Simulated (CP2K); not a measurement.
# Core excitations of oxetane, part 2 of 2

Wanted: line positions and strengths at the O K edge of oxetane.

CP2K 2026.2; core excitations of oxetane by linear-response TDDFT with core-valence separation.

So far. Step 2 (Relaxing the start structure): The optimisation converged. Bond lengths (Å): C1–C2 1.542, C1–C4 1.541, C2–O3 1.465, O3–C4 1.467, C–H 1.095 to 1.101. Step 4 (GW2X correction, O K edge): Against PBEh(45%) in aug-cc-pVDZ, the leading line moves by +4.72 eV, to 535.26 eV.

## 5. Another functional, O K edge

Level of this step: core excitations by linear-response TDDFT with core-valence separation, all-electron GAPW, BHandHLYP (CP2K).

Changed: functional from PBEh(45%) to BHandHLYP.

Contents of run.inp:

```
&GLOBAL
  PROJECT mol
  RUN_TYPE ENERGY
  PRINT_LEVEL LOW
  PREFERRED_DIAG_LIBRARY SCALAPACK
&END GLOBAL
&FORCE_EVAL
  &DFT
    BASIS_SET_FILE_NAME EMSL_BASIS_SETS
    POTENTIAL_FILE_NAME POTENTIAL
    AUTO_BASIS RI_XAS MEDIUM
    CHARGE 0
    &MGRID
      CUTOFF 300
      REL_CUTOFF 50
      NGRIDS 5
    &END MGRID
    &QS
      METHOD GAPW
    &END QS
    &POISSON
      PERIODIC NONE
      PSOLVER WAVELET
    &END POISSON
    &SCF
      SCF_GUESS ATOMIC
      EPS_SCF 1.0E-07
      MAX_SCF 60
    &END SCF
    &XC
      &XC_FUNCTIONAL
        &HYB_GGA_XC_BHANDHLYP
        &END HYB_GGA_XC_BHANDHLYP
      &END XC_FUNCTIONAL
      &HF
        FRACTION 0.5
        &MEMORY
          MAX_MEMORY 3600
        &END MEMORY
      &END HF
    &END XC
    &XAS_TDP
      &DONOR_STATES
        DEFINE_EXCITED BY_INDEX
        ATOM_LIST 3
        STATE_TYPES 1s
        N_SEARCH 4
        LOCALIZE
      &END DONOR_STATES
      TAMM_DANCOFF T
      N_EXCITED 30
      GRID O 150 200
      &KERNEL
        RI_REGION 3
        &XC_FUNCTIONAL
          &HYB_GGA_XC_BHANDHLYP
          &END HYB_GGA_XC_BHANDHLYP
        &END XC_FUNCTIONAL
        &EXACT_EXCHANGE
          FRACTION 0.5
        &END EXACT_EXCHANGE
      &END KERNEL
    &END XAS_TDP
    &LOCALIZE
    &END LOCALIZE
  &END DFT
  &SUBSYS
    &CELL
      ABC 12 12 12
      PERIODIC NONE
    &END CELL
    &TOPOLOGY
      &CENTER_COORDINATES
      &END CENTER_COORDINATES
    &END TOPOLOGY
    &COORD
      C    -0.086337    0.631730   -0.479383
      C     1.074876   -0.196367    0.106225
      O     0.151147   -1.050489    0.856393
      C    -1.001513   -0.334147    0.298728
      H    -0.125849    1.674077   -0.144981
      H    -0.186497    0.601572   -1.569687
      H     1.659760   -0.780314   -0.621726
      H     1.762419    0.340014    0.778193
      H    -1.619859    0.113618    1.092030
      H    -1.628147   -0.999694   -0.315794
    &END COORD
    &KIND C
      BASIS_SET aug-cc-pVDZ
      POTENTIAL ALL
    &END KIND
    &KIND O
      BASIS_SET aug-cc-pVDZ
      POTENTIAL ALL
    &END KIND
    &KIND H
      BASIS_SET aug-cc-pVDZ
      POTENTIAL ALL
    &END KIND
  &END SUBSYS
&END FORCE_EVAL
```

Launch:

```sh
$ OMP_NUM_THREADS=2 cp2k.psmp -i run.inp -o run.out
```

Numbers of over 12 decimals in the logs are rounded to 6 here.

What it wrote:

```text
 [... SCF ...]
 Total energy:                                              -193.011617
 [...]
  # Start of calculations for donor state of type 1s for atom   3 of kind O
    The following localized MO(s) have been associated with the donor state(s)
    based on the overlap with the components of a minimal STO basis:
                                             Spin   MO index     overlap(sum)
                                                1          1          0.99711
    The next best overlap for spin 1 is 0.00000 for MO with index    1
    Mulliken population analysis retricted to the associated MO(s) yields:
                                                  Spin  MO index     charge
                                                     1         1      0.997
    Calculations done:
    First singlet XAS excitation energy (eV):                533.107008
  !===========================================================================!
  !     End of TDDFPT driven X-rays absorption spectroscopy calculations      !
  !===========================================================================!
 ENERGY| Total FORCE_EVAL ( QS ) energy [hartree]           -193.011617
```

The job ended after 35 s (2 threads of Arm Neoverse V2, shared host; peak memory 1.4 GiB).

Against PBEh(45%) in aug-cc-pVDZ, the leading line moves by +2.57 eV, to 533.11 eV. The next line of O3 over the strength cut lies 0.33 eV higher, against 0.45.

## 6. Another basis, O K edge

Changed: basis from aug-cc-pVDZ to 6-311G**.

Contents of run.inp:

```
&GLOBAL
  PROJECT mol
  RUN_TYPE ENERGY
  PRINT_LEVEL LOW
  PREFERRED_DIAG_LIBRARY SCALAPACK
&END GLOBAL
&FORCE_EVAL
  &DFT
    BASIS_SET_FILE_NAME EMSL_BASIS_SETS
    POTENTIAL_FILE_NAME POTENTIAL
    AUTO_BASIS RI_XAS MEDIUM
    CHARGE 0
    &MGRID
      CUTOFF 300
      REL_CUTOFF 50
      NGRIDS 5
    &END MGRID
    &QS
      METHOD GAPW
    &END QS
    &POISSON
      PERIODIC NONE
      PSOLVER WAVELET
    &END POISSON
    &SCF
      SCF_GUESS ATOMIC
      EPS_SCF 1.0E-07
      MAX_SCF 60
    &END SCF
    &XC
      &XC_FUNCTIONAL
        &HYB_GGA_XC_PBEH
          _BETA 0.45
        &END HYB_GGA_XC_PBEH
      &END XC_FUNCTIONAL
      &HF
        FRACTION 0.45
        &MEMORY
          MAX_MEMORY 3600
        &END MEMORY
      &END HF
    &END XC
    &XAS_TDP
      &DONOR_STATES
        DEFINE_EXCITED BY_INDEX
        ATOM_LIST 3
        STATE_TYPES 1s
        N_SEARCH 4
        LOCALIZE
      &END DONOR_STATES
      TAMM_DANCOFF T
      N_EXCITED 30
      GRID O 150 200
      &KERNEL
        RI_REGION 3
        &XC_FUNCTIONAL
          &HYB_GGA_XC_PBEH
            _BETA 0.45
          &END HYB_GGA_XC_PBEH
        &END XC_FUNCTIONAL
        &EXACT_EXCHANGE
          FRACTION 0.45
        &END EXACT_EXCHANGE
      &END KERNEL
    &END XAS_TDP
    &LOCALIZE
    &END LOCALIZE
  &END DFT
  &SUBSYS
    &CELL
      ABC 12 12 12
      PERIODIC NONE
    &END CELL
    &TOPOLOGY
      &CENTER_COORDINATES
      &END CENTER_COORDINATES
    &END TOPOLOGY
    &COORD
      C    -0.086337    0.631730   -0.479383
      C     1.074876   -0.196367    0.106225
      O     0.151147   -1.050489    0.856393
      C    -1.001513   -0.334147    0.298728
      H    -0.125849    1.674077   -0.144981
      H    -0.186497    0.601572   -1.569687
      H     1.659760   -0.780314   -0.621726
      H     1.762419    0.340014    0.778193
      H    -1.619859    0.113618    1.092030
      H    -1.628147   -0.999694   -0.315794
    &END COORD
    &KIND C
      BASIS_SET 6-311G**
      POTENTIAL ALL
    &END KIND
    &KIND O
      BASIS_SET 6-311G**
      POTENTIAL ALL
    &END KIND
    &KIND H
      BASIS_SET 6-311G**
      POTENTIAL ALL
    &END KIND
  &END SUBSYS
&END FORCE_EVAL
```

What it wrote:

```text
 [... SCF ...]
 Total energy:                                              -192.946117
 [...]
  # Start of calculations for donor state of type 1s for atom   3 of kind O
    The following localized MO(s) have been associated with the donor state(s)
    based on the overlap with the components of a minimal STO basis:
                                             Spin   MO index     overlap(sum)
                                                1          1          0.99901
    The next best overlap for spin 1 is 0.00000 for MO with index    1
    Mulliken population analysis retricted to the associated MO(s) yields:
                                                  Spin  MO index     charge
                                                     1         1      0.999
    Calculations done:
    First singlet XAS excitation energy (eV):                530.106985
  !===========================================================================!
  !     End of TDDFPT driven X-rays absorption spectroscopy calculations      !
  !===========================================================================!
 ENERGY| Total FORCE_EVAL ( QS ) energy [hartree]           -192.946117
```

Wall time 24 s (2 threads); peak memory 1.1 GiB; 38 s of CPU time.

Against PBEh(45%) in aug-cc-pVDZ, the leading line moves by -0.43 eV, to 530.11 eV; the strength of O3's goes from 0.0144 to 0.0223. The next line of O3 over the strength cut lies 0.53 eV higher, against 0.45.

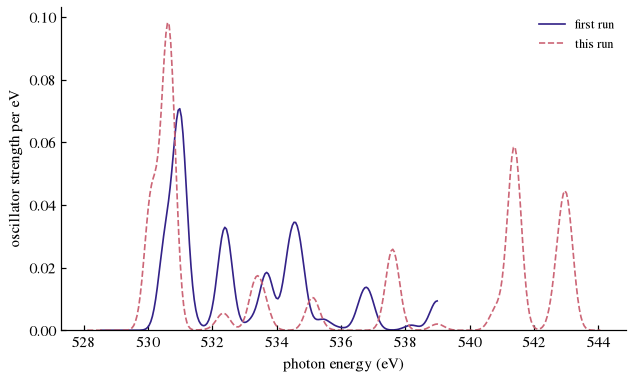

This run beside the first.

## 7. The O K edge level by level

| level | exact exchange (%) | O3 (eV) |
| --- | --- | --- |
| PBEh(45%) | 45 | 530.54 |
| BHandHLYP | 50 | 533.11 |
| PBEh(45%) + GW2X | 45 | 535.26 |

Leading lines.

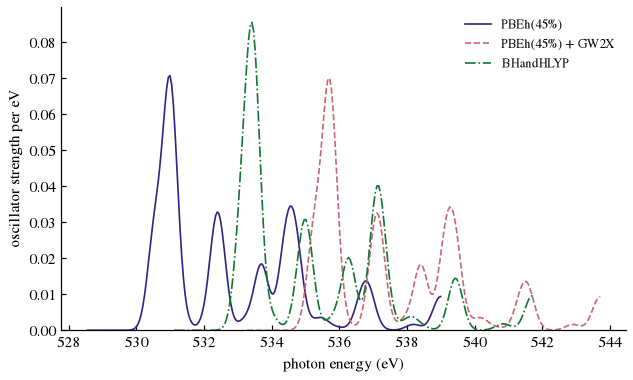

The spectrum at each level.

## 8. What came out

```yaml
o_1s_ionisation_energy_pbeh_45_gw2x: O3 537.58 eV
o_k_edge_leading_lines_pbeh_45_gw2x: O3 535.26 eV
```

**Reading.** At the O K edge the leading line of O3 moves from 530.5 eV (PBEh(45%)) to 533.1 eV (BHandHLYP); with GW2X it lies at 535.3 eV (PBEh(45%)). Lines are vertical, at one geometry, with no vibrational structure. GW2X ionisation energies and lines can be off by 1 to 2 eV either way, and a good line position may hide errors that cancel. These values hold no scalar relativity, about 0.4 eV for O 1s. Rydberg lines, and the discretised continuum above threshold, depend on the basis and the box.

[Banner, clock and machine lines of the logs are left out without a mark of their own.]

[Logs are printed without paths, hosts, clocks, repeated set-up lines and the standing remarks that a program may print on its own settings, such as how far it seeks lower states.]

[Hosts, paths, dates, database ids (printed as entryN), source tags and the programs' standing remarks are cut or masked in the printed files.]
